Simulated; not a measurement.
## Single-point calculation of Ba6SbHf8O24 (charge +1)

Ba6SbHf8O24 (defect cell, 39 atoms in the cell, total charge +1), computed with DFT, r2SCAN, PAW, plane waves.

Figures and captions count atoms from 1; the log counts them from 0 in places.

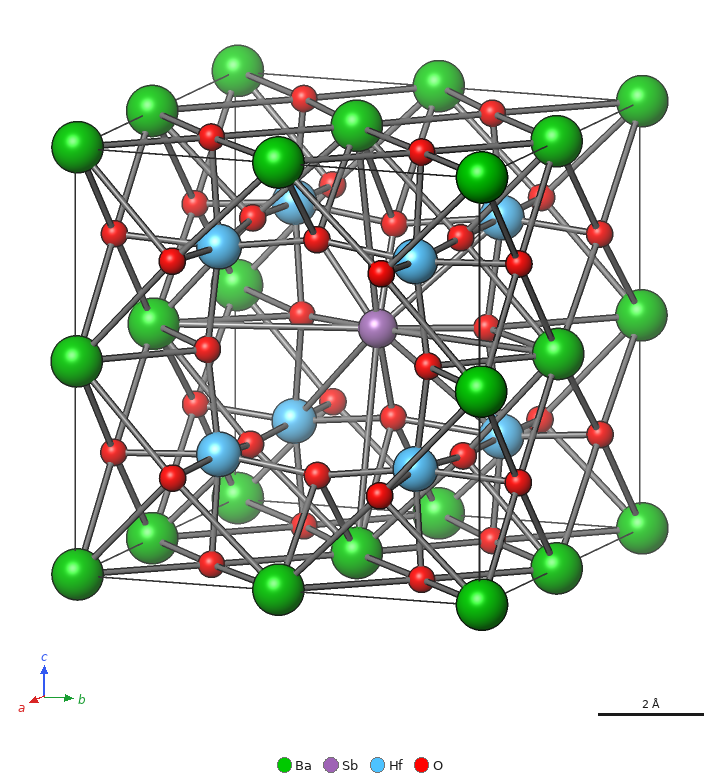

Fig. 1: The input geometry (ball-and-stick view of the cell of the calculation, seen slightly off an axis).

**The input**
```yaml
crystal:
  lattice:
    - [8.315187, 0.000000, 0.000000]
    - [0.000000, 8.315187, 0.000000]
    - [0.000000, 0.000000, 8.315187]
  atoms:
    - { symbol: Ba, position: [0.982957, 0.999293, 0.998719] }
    - { symbol: Ba, position: [0.989596, 0.999778, 0.498554] }
    - { symbol: Ba, position: [0.989424, 0.498538, 0.999494] }
    - { symbol: Ba, position: [0.520219, 0.000375, 0.000932] }
    - { symbol: Ba, position: [0.506295, 0.998813, 0.500347] }
    - { symbol: Ba, position: [0.506068, 0.500683, 0.999170] }
    - { symbol: Sb, position: [0.384294, 0.504561, 0.503096] }
    - { symbol: Hf, position: [0.250116, 0.244820, 0.244410] }
    - { symbol: Hf, position: [0.248942, 0.244697, 0.755931] }
    - { symbol: Hf, position: [0.248322, 0.756255, 0.244264] }
    - { symbol: Hf, position: [0.246364, 0.756346, 0.755947] }
    - { symbol: Hf, position: [0.749700, 0.256433, 0.256283] }
    - { symbol: Hf, position: [0.750265, 0.256923, 0.742642] }
    - { symbol: Hf, position: [0.750307, 0.742478, 0.256604] }
    - { symbol: Hf, position: [0.751172, 0.742138, 0.742462] }
    - { symbol: O, position: [0.247118, 0.267146, 0.000011] }
    - { symbol: O, position: [0.279133, 0.274849, 0.499903] }
    - { symbol: O, position: [0.253203, 0.735489, 0.999931] }
    - { symbol: O, position: [0.268711, 0.728305, 0.500018] }
    - { symbol: O, position: [0.758829, 0.241250, 0.999449] }
    - { symbol: O, position: [0.745804, 0.226159, 0.499338] }
    - { symbol: O, position: [0.751473, 0.757973, 0.999670] }
    - { symbol: O, position: [0.752440, 0.774620, 0.499657] }
    - { symbol: O, position: [0.003550, 0.242557, 0.244903] }
    - { symbol: O, position: [0.003511, 0.241565, 0.752550] }
    - { symbol: O, position: [0.003293, 0.754370, 0.239745] }
    - { symbol: O, position: [0.003157, 0.758308, 0.759762] }
    - { symbol: O, position: [0.501417, 0.236087, 0.233988] }
    - { symbol: O, position: [0.501716, 0.241810, 0.764480] }
    - { symbol: O, position: [0.501539, 0.761897, 0.244046] }
    - { symbol: O, position: [0.501653, 0.755873, 0.754331] }
    - { symbol: O, position: [0.248729, 0.000226, 0.265746] }
    - { symbol: O, position: [0.251637, 0.000262, 0.735558] }
    - { symbol: O, position: [0.277112, 0.500168, 0.275093] }
    - { symbol: O, position: [0.270025, 0.500283, 0.727190] }
    - { symbol: O, position: [0.756578, 0.999378, 0.243748] }
    - { symbol: O, position: [0.753976, 0.999802, 0.755318] }
    - { symbol: O, position: [0.748157, 0.499343, 0.223689] }
    - { symbol: O, position: [0.751852, 0.499667, 0.776376] }
  symmetry: { detect: false }
kpoints:
  mp_grid: { grid: [1, 1, 1], shift: [0.25, 0.25, 0.25] }
hamiltonian:
  xc: r2scan
total_charge: 1
scf:
  occupations: { method: fermi_dirac, width: 0.01 }
output:
  forces: true
  eigenvalues: true
  populations: true
  charged_corrections: { epsilon: 35 }
  eigenstates: { kpoints: [[0.25, 0.25, 0.25]], e_range: [-6.0, 6.0], localisation: true }
```

Launch command:
```bash
dft run in.yaml --threads 8 --pin off --max-ram 13300MiB --runs-dir r --events-out ev --progress --plain
```

**Output**
```
Pseudopotentials: kind: paw
Functional definition: r2SCAN
  parameter k0 = 0.174
  parameter k1 = 0.065
  parameter a1 = 4.9479
  exchange = r2scan_x(k0 = k0, k1 = k1, a1 = a1)
  correlation = r2scan_c
Crystal: 39 atoms, lattice volume = 574.931 Å³
Basis set: ecut = 500 eV, 14531 PW (Γ), exchange–correlation on 256×256×256 points (64 copies of the dense FFT grid, shifted against one another)
Bands: 256, of which v1, the nominal top of the filled ones, is band 213 counted from 1 (212 counted from 0)
Symmetry: 1 space group operations
k-points: 1
Non-local potential: Ba, projectors of the file, l = 0: 3, l = 1: 2, l = 2: 2, l = 3: 2
Non-local potential: Sb, projectors of the file, l = 0: 2, l = 1: 2, l = 2: 2, l = 3: 2
Non-local potential: Hf, projectors of the file, l = 0: 3, l = 1: 2, l = 2: 2, l = 3: 3
Non-local potential: O, projectors of the file, l = 0: 2, l = 1: 2, l = 2: 1
PAW form: soft (Blöchl's): semilocal exchange-correlation on the pseudo side does not see the compensation charge
PAW frozen core: Ba, regenerated for the run's functional (the file was generated under x = pbe(κ = 0.804, μ = 0.2195149727645171), c = pbe(β = 0.06672455060314922))
PAW frozen core: Sb, regenerated for the run's functional (the file was generated under x = pbe(κ = 0.804, μ = 0.2195149727645171), c = pbe(β = 0.06672455060314922))
PAW frozen core: Hf, regenerated for the run's functional (the file was generated under x = pbe(κ = 0.804, μ = 0.2195149727645171), c = pbe(β = 0.06672455060314922))
PAW frozen core: O, regenerated for the run's functional (the file was generated under x = pbe(κ = 0.804, μ = 0.2195149727645171), c = pbe(β = 0.06672455060314922))
PAW one-centre angular grid: Ba, 302 points (default); XC on 160 Gauss nodes
PAW one-centre angular grid: Sb, 590 points (default); XC on 160 Gauss nodes
PAW one-centre angular grid: Hf, 974 points (default); XC on 160 Gauss nodes
PAW one-centre angular grid: O, 302 points (default); XC on 160 Gauss nodes
Initial density: superposition of atomic densities (neutral atoms scaled as one to the charged cell's electrons: chi_scale 0, normalization atom), corrected by the library's trained network
Initial wavefunctions: pseudopotential atomic-orbital guess
Functional: x = r2scan, c = r2scan; τ floored in thin density (d = 2e-4 eV/Å³)
SCF iter   1: F=—  HF=-181877.389734 eV  |F-HF|=—  |Δ(HF+E_count)|=         —  Δρ=2.53e-2  dr2=5.61e0  dr2_τ=1.76e0  ethr=1.77e-3  ⟨swp⟩=6.0  Hψ=1045  notcnv=0  defer=12
preconditioner: auto → Resta (q_TF=auto, 2.595 Å⁻¹)  ε∞=3.9  [insulator: Δε(μ)=0.177 eV  Ē_g=18.362 eV  σ=0.010 eV  W_gap=1.00  n_scr=170 (ndim 8)  ℏωp=31.4 eV  f_vac=0.062  D(μ)=0.06/eV (n_scr^D=0)  ε∞_Penn≈3.9]
SCF iter   2: F=—  HF=-181878.544922 eV  |F-HF|=—  |Δ(HF+E_count)|=    1.16e0  Δρ=2.90e-2  dr2=7.18e0  dr2_τ=5.61e-1  ethr=1.32e-3  ⟨swp⟩=2.0  Hψ=438  notcnv=0  defer=35
SCF iter   3: F=—  HF=-181877.555982 eV  |F-HF|=—  |Δ(HF+E_count)|=   9.89e-1  Δρ=1.34e-2  dr2=8.80e-1  dr2_τ=3.93e-2  ethr=1.32e-3  ⟨swp⟩=2.0  Hψ=590  notcnv=0  defer=36
SCF iter   4: F=—  HF=-181877.669091 eV  |F-HF|=—  |Δ(HF+E_count)|=   1.13e-1  Δρ=2.06e-2  dr2=3.34e0  dr2_τ=1.65e-1  ethr=2.07e-4  ⟨swp⟩=2.0  Hψ=391  notcnv=0  defer=37  recentre
SCF iter   5: F=—  HF=-181877.466414 eV  |F-HF|=—  |Δ(HF+E_count)|=   2.03e-1  Δρ=8.23e-3  dr2=5.52e-1  dr2_τ=1.83e-2  ethr=2.07e-4  ⟨swp⟩=2.0  Hψ=362  notcnv=0  defer=37
SCF iter   6: F=—  HF=-181877.487455 eV  |F-HF|=—  |Δ(HF+E_count)|=   2.10e-2  Δρ=1.42e-2  dr2=1.69e0  dr2_τ=5.25e-2  ethr=1.30e-4  ⟨swp⟩=2.0  Hψ=224  notcnv=0  defer=37  recentre
SCF iter   7: F=—  HF=-181877.454041 eV  |F-HF|=—  |Δ(HF+E_count)|=   3.34e-2  Δρ=6.25e-3  dr2=2.66e-1  dr2_τ=9.30e-3  ethr=1.30e-4  ⟨swp⟩=2.0  Hψ=221  notcnv=0  defer=37
SCF iter   8: F=—  HF=-181877.451500 eV  |F-HF|=—  |Δ(HF+E_count)|=   2.54e-3  Δρ=5.51e-3  dr2=2.31e-1  dr2_τ=6.51e-3  ethr=6.25e-5  ⟨swp⟩=1.0  Hψ=219  notcnv=0  defer=37
SCF iter   9: F=—  HF=-181877.443854 eV  |F-HF|=—  |Δ(HF+E_count)|=   7.65e-3  Δρ=1.09e-3  dr2=7.60e-3  dr2_τ=4.96e-4  ethr=5.42e-5  ⟨swp⟩=1.0  Hψ=219  notcnv=0  defer=37
SCF iter  10: F=—  HF=-181877.444041 eV  |F-HF|=—  |Δ(HF+E_count)|=   1.87e-4  Δρ=1.62e-3  dr2=1.98e-2  dr2_τ=7.75e-4  ethr=1.78e-6  ⟨swp⟩=1.0  Hψ=295  notcnv=0  defer=37
SCF iter  11: F=—  HF=-181877.443599 eV  |F-HF|=—  |Δ(HF+E_count)|=   4.42e-4  Δρ=4.93e-4  dr2=2.28e-3  dr2_τ=1.55e-4  ethr=1.78e-6  ⟨swp⟩=2.0  Hψ=225  notcnv=0  defer=37
SCF iter  12: F=—  HF=-181877.443486 eV  |F-HF|=—  |Δ(HF+E_count)|=   1.14e-4  Δρ=1.24e-4  dr2=1.15e-4  dr2_τ=1.17e-5  ethr=5.36e-7  ⟨swp⟩=2.0  Hψ=220  notcnv=0  defer=37
SCF iter  13: F=—  HF=-181877.443468 eV  |F-HF|=—  |Δ(HF+E_count)|=   1.72e-5  Δρ=1.22e-4  dr2=1.06e-4  dr2_τ=6.08e-6  ethr=2.69e-8  ⟨swp⟩=2.0  Hψ=286  notcnv=0  defer=37
SCF iter  14: F=—  HF=-181877.443495 eV  |F-HF|=—  |Δ(HF+E_count)|=   2.60e-5  Δρ=7.05e-5  dr2=3.44e-5  dr2_τ=1.73e-6  ethr=2.50e-8  ⟨swp⟩=2.0  Hψ=225  notcnv=0  defer=37
SCF iter  15: F=—  HF=-181877.444670 eV  |F-HF|=—  |Δ(HF+E_count)|=   1.18e-3  Δρ=9.75e-5  dr2=8.68e-5  dr2_τ=3.42e-6  ethr=8.08e-9  ⟨swp⟩=2.0  Hψ=227  notcnv=0  defer=37  recentre
SCF iter  16: F=—  HF=-181877.444668 eV  |F-HF|=—  |Δ(HF+E_count)|=   1.73e-6  Δρ=5.19e-5  dr2=2.20e-5  dr2_τ=6.17e-7  ethr=8.08e-9  ⟨swp⟩=2.0  Hψ=227  notcnv=0  defer=37
SCF iter  17: F=—  HF=-181877.444669 eV  |F-HF|=—  |Δ(HF+E_count)|=   6.47e-7  Δρ=1.22e-5  dr2=1.22e-6  dr2_τ=7.50e-8  ethr=5.17e-9  ⟨swp⟩=1.0  Hψ=219  notcnv=0  defer=37
SCF iter  18: F=—  HF=-181877.444669 eV  |F-HF|=—  |Δ(HF+E_count)|=   2.12e-7  Δρ=8.65e-6  dr2=6.38e-7  dr2_τ=3.90e-8  ethr=2.87e-10  ⟨swp⟩=2.0  Hψ=285  notcnv=0  defer=37
SCF iter  19: F=—  HF=-181877.444669 eV  |F-HF|=—  |Δ(HF+E_count)|=   8.35e-8  Δρ=5.94e-6  dr2=3.15e-7  dr2_τ=1.83e-8  ethr=1.50e-10  ⟨swp⟩=2.0  Hψ=231  notcnv=0  defer=37
SCF iter  20: F=—  HF=-181877.444669 eV  |F-HF|=—  |Δ(HF+E_count)|=   5.71e-8  Δρ=4.90e-6  dr2=1.96e-7  dr2_τ=1.10e-8  ethr=7.39e-11  ⟨swp⟩=2.0  Hψ=431  notcnv=0  defer=37
SCF iter  21: F=-181877.444669 eV  HF=-181877.444669 eV  |F-HF|=1.46e-8  |Δ(HF+E_count)|=   7.36e-9  Δρ=2.49e-6  dr2=5.36e-8  dr2_τ=4.87e-9  ethr=2.35e-11  ⟨swp⟩=10.0  Hψ=1183  notcnv=0
SCF 1 converged in 21 iterations: F = -181877.444669 eV  dr2 = 5.36e-8
  greatest PAW one-centre occupation: 0.999 electrons in one spin orbital (limit 2), on the Hf atom at site 9 (counted from 0), in its partial waves of l = 3
```

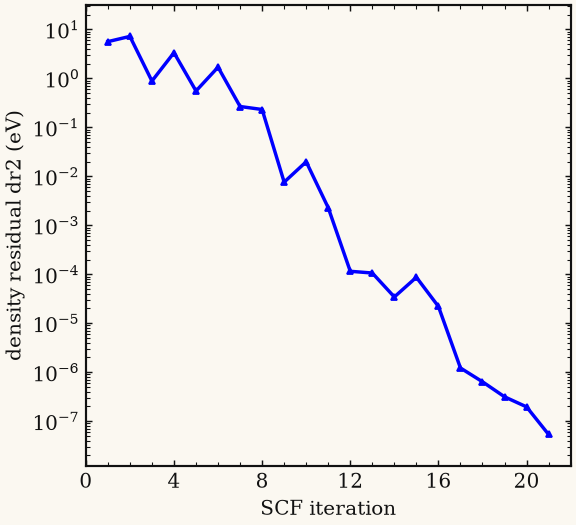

Fig. 2: Convergence of the self-consistent field: density residual dr2 against the SCF iteration. The residual falls unevenly and jumps up by a factor of two or more 4 times on the way down.

```
NSCF: frozen V_eff on 1 k-points
SCF converged after 21 iterations
Free energy (F): -181877.444669 eV
Harris-Foulkes:  -181877.444669 eV  (|F-HF|=1.46e-8)
Internal energy: -181877.420206 eV  (E = F + TS)
E sigma→0 (E₀):  -181877.432438 eV
Entropy (-TS):   -0.024463 eV (-0.627 meV/atom)
Fermi energy:    10.225492 eV
--- Per-component energies (eV) ---
  E_band       = -1208.069654
  E_kinetic    = 8820.931220
  E_local      = -66856.132864  (includes V_loc(G=0)·N_el)
  E_nonlocal   = -8137.120646
  E_hartree    = 30372.910643
  E_xc         = -5107.086328
  E_vxc        = -5880.873691  (∫ρ·V_xc dr)
  E_paw        = -95567.820275  (= ΣΔE_a)
  E_vpaw       = 9771.143195  (= ΣTr[D̂ρ^β])
  E_aug_tail   = 0.024240  (compensation charges beyond the density's cutoff)
  E_vtau       = 328.134726  (kinetic-family band-sum trace: ∫τ·v_τ [+ j·A + Jᵃ·Aᵃ] dr)
  E_ewald      = -45405.860321
  E_core_change = 2.734125  (= ΣΔE_core)
  E_smearing   = -0.024463  (= −TS)
  E_closure    = 0.000000  (closes the sum)
  E_deformation_potential = 20.713169  (in the stress; not in F)
  Σ components = -181877.444669   (vs F -181877.444669, Δ=0.00e0)
--- Forces (eV/Å), atoms counted from 1 ---
  atom   1  Ba     0.14002551     0.00899531     0.02068204
  atom   2  Ba     0.10287970    -0.00341364    -0.00323519
  atom   3  Ba     0.11070145     0.00893984     0.00329647
  atom   4  Ba    -0.14138809    -0.01103042    -0.03122930
  atom   5  Ba    -0.03694475     0.00456679     0.00432737
  atom   6  Ba    -0.04278715    -0.01533733     0.00492235
  atom   7  Sb    -0.34041948    -0.00571161    -0.01255259
  atom   8  Hf     0.00108265    -0.05123322    -0.04512623
  atom   9  Hf    -0.01334701    -0.03452037     0.05256547
  atom  10  Hf    -0.05116149     0.05353086    -0.02945554
  atom  11  Hf    -0.08248308     0.04468590     0.04871946
  atom  12  Hf    -0.00855651     0.07142106     0.05660153
  atom  13  Hf    -0.00762106     0.06039316    -0.06397777
  atom  14  Hf     0.03746257    -0.07261504     0.07712596
  atom  15  Hf     0.04890098    -0.05209912    -0.07501307
  atom  16  O     -0.01087913    -0.04000532     0.00564317
  atom  17  O      0.06420228     0.21401160     0.01396423
  atom  18  O     -0.00222507     0.03468893     0.00287892
  atom  19  O      0.08645298    -0.23762445     0.00886143
  atom  20  O     -0.02004528     0.02428394    -0.00645876
  atom  21  O     -0.00796912     0.10327444     0.00040677
  atom  22  O     -0.00292465    -0.02141820    -0.00145236
  atom  23  O     -0.02189254    -0.10845676    -0.00221842
  atom  24  O      0.04013231     0.05339532     0.04198959
  atom  25  O      0.04222040     0.03017150    -0.03948767
  atom  26  O      0.05253984    -0.04751204     0.03161313
  atom  27  O      0.03447695    -0.04011642    -0.03982355
  atom  28  O     -0.01603917     0.04303783     0.05107961
  atom  29  O     -0.01875693     0.04826709    -0.04884315
  atom  30  O     -0.00668713    -0.04650393     0.03887839
  atom  31  O     -0.01998691    -0.03336768    -0.02824364
  atom  32  O      0.00581935     0.00241853    -0.03902161
  atom  33  O     -0.00931724    -0.00126424     0.03538681
  atom  34  O      0.05828869     0.00871208     0.20237336
  atom  35  O      0.09126011     0.00407464    -0.23469603
  atom  36  O     -0.02820507    -0.00003459     0.02332373
  atom  37  O      0.00415570    -0.00250612    -0.01841880
  atom  38  O     -0.01186424     0.00503025     0.10062381
  atom  39  O     -0.01913445     0.00093012    -0.10609818
  max |Σ_I F_I| component: 8.83e-5 eV/Å
--- Charged-cell corrections in eV (Makov–Payne, q = +1.000 e, ε = 35.000) ---
  F (periodic)     = -181877.444669  (uncorrected; the corrections below are reported, never added to it)
  E_corr1          = +0.070192  (monopole, q²α_M/2εL)
  F Makov-Payne    = -181877.374478  (F + E_corr1; no measured alignment; for a localised charge, not one spread in a band: unchecked)
--- Band table (eV) ---
  k-point 0: bands = ["-51.4127", "-51.4089", "-51.4072", "-51.4056", "-50.9844", "-50.9842", "-50.9788", "-50.9767", "-19.7040", "-19.6955", "-19.6930", "-19.6897", "-19.5930", "-19.5832", "-19.5816", "-19.5659", "-19.5253", "-19.5150", "-19.5102", "-19.5078", "-19.2365", "-19.2106", "-19.2096", "-19.1916", "-19.1310", "-19.1228", "-19.1173", "-19.1156", "-19.1025", "-19.0997", "-19.0944", "-19.0868", "-18.8855", "-18.8327", "-18.8312", "-18.8232", "-18.7978", "-15.1668", "-15.1485", "-15.0088",
      "-14.9790", "-14.9710", "-14.9269", "-8.6180", "-7.9360", "-7.9216", "-7.4426", "-7.1867", "-7.1116", "-7.0631", "-7.0555", "-6.9800", "-6.9282", "-6.8461", "-6.7779", "-6.6803", "-6.6556", "-6.6518", "-6.6197", "-6.3329", "-6.2662", "-6.2538", "-6.2350", "-6.2028", "-6.1616", "-6.1290", "-6.1154", "-0.2879", "-0.2285", "-0.1401", "-0.1258", "-0.0693", "-0.0321", "-0.0051", "0.0194", "0.0483", "0.0578", "0.0866", "0.1223", "0.1567",
      "0.1611", "0.1728", "0.1999", "0.2016", "0.2103", "0.2267", "0.2341", "0.2532", "0.2561", "0.2599", "0.2676", "0.2695", "0.2715", "0.2755", "0.2765", "0.2807", "0.2819", "0.2850", "0.2856", "0.2886", "0.2910", "0.2954", "0.2965", "0.3017", "0.3054", "0.3190", "0.3302", "0.3376", "0.3538", "0.3610", "0.3729", "0.3742", "0.3971", "0.6575", "0.6685", "0.6709", "0.6800", "0.6860", "0.6878", "0.6890",
      "0.6914", "0.6939", "0.6951", "0.6969", "0.6976", "0.6981", "0.7011", "0.7037", "0.7052", "0.7063", "0.7080", "0.7111", "0.7133", "0.7161", "0.7283", "0.7370", "0.7394", "0.7634", "0.7661", "0.7727", "0.7810", "2.3377", "5.4416", "5.4815", "5.7422", "6.3078", "6.3279", "6.4369", "6.5316", "6.6056", "6.6244", "6.6757", "6.7503", "6.8664", "6.8989", "6.9044", "7.0255", "7.0856", "7.2155", "7.4007",
      "7.4283", "7.5651", "7.6538", "7.7404", "7.7896", "7.8547", "7.8844", "7.9670", "8.0111", "8.0208", "8.0570", "8.0757", "8.1174", "8.1915", "8.2027", "8.2346", "8.2982", "8.3027", "8.3411", "8.4513", "8.4562", "8.5166", "8.5727", "8.6326", "8.6638", "8.8053", "8.8691", "8.8977", "9.0303", "9.1259", "9.1317", "9.1529", "9.2509", "9.2608", "9.3672", "9.3887", "9.4194", "9.4388", "9.5339", "9.5462",
      "9.5770", "9.5847", "9.6333", "9.6564", "9.7210", "9.7331", "9.8843", "9.9332", "10.0146", "10.0871", "10.1025", "10.1305", "10.2170", "10.2339", "15.0426", "15.3984", "15.4245", "15.4999", "15.5734", "15.8032", "15.9480", "16.0949", "16.1195", "16.3239", "16.4881", "16.6256", "16.7544", "16.7682", "16.8479", "16.9700", "16.9765", "17.0531", "17.0602", "17.1324", "17.1942", "17.2613", "17.3692", "17.3911", "17.5111", "17.6135",
      "17.6235", "17.7492", "17.8504", "17.8594", "17.9442", "18.1755", "18.3140", "18.3192", "18.5651", "18.5868", "18.5997", "18.7988", "18.8186", "18.8915", "18.9912", "19.0203"]
--- Löwdin populations: 39 sites ---
  site symbol       q [e]
     0     Ba      8.1696
     1     Ba      8.1678
     2     Ba      8.1672
     3     Ba      8.1767
     4     Ba      8.1805
     5     Ba      8.1801
     6     Sb     13.3422
     7     Hf     24.6474
     8     Hf     24.6513
     9     Hf     24.6533
    10     Hf     24.6565
    11     Hf     24.6312
    12     Hf     24.6320
    13     Hf     24.6324
    14     Hf     24.6319
    15      O      6.8326
    16      O      6.8030
    17      O      6.8318
    18      O      6.8141
    19      O      6.8790
    20      O      6.8048
    21      O      6.8800
    22      O      6.8093
    23      O      6.8301
    24      O      6.8298
    25      O      6.8327
    26      O      6.8376
    27      O      6.8726
    28      O      6.8655
    29      O      6.8608
    30      O      6.8500
    31      O      6.8324
    32      O      6.8317
    33      O      6.8051
    34      O      6.8116
    35      O      6.8782
    36      O      6.8778
    37      O      6.8132
    38      O      6.8153
  spilling = 0.005589 (of n_electrons = 426.000000)
```

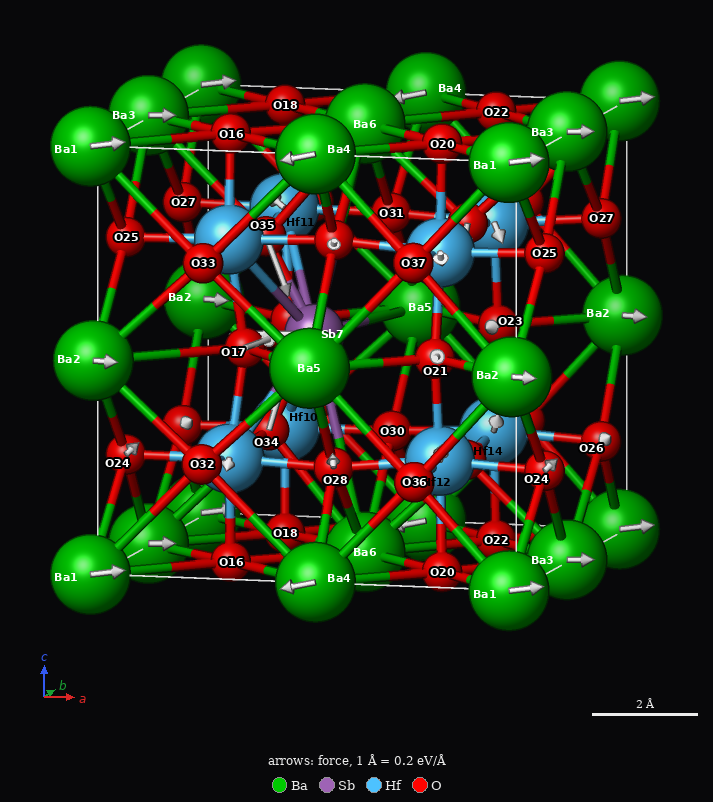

Fig. 3: Forces on the atoms as white arrows (ball-and-stick view of the cell of the calculation, seen slightly off an axis; atoms are numbered from 1 in the order of the input); the smallest are left out. The largest act on Sb7 (0.34 eV/Å); O19, O35 (0.25 eV/Å); O17 (0.22 eV/Å); O34 (0.21 eV/Å), among others. 

**Summary**

| quantity | value |
| --- | --- |
| outcome | converged |
| electrons treated | 426 |
| free energy | −181877.4447 eV |
| Fermi energy | 10.225 eV |
| largest force (length of the vector) | 0.341 eV/Å |
| hardware | 8 threads of Arm Neoverse-V1, 14 GiB of memory available, shared host |
| wall time | 38 s (CPU time 4.5 min) |
| peak memory | 2.3 GiB |

Spin–orbit coupling is left out, which matters for Hf. The k-point mesh is coarse for a cell of this size, so the results may not be converged.
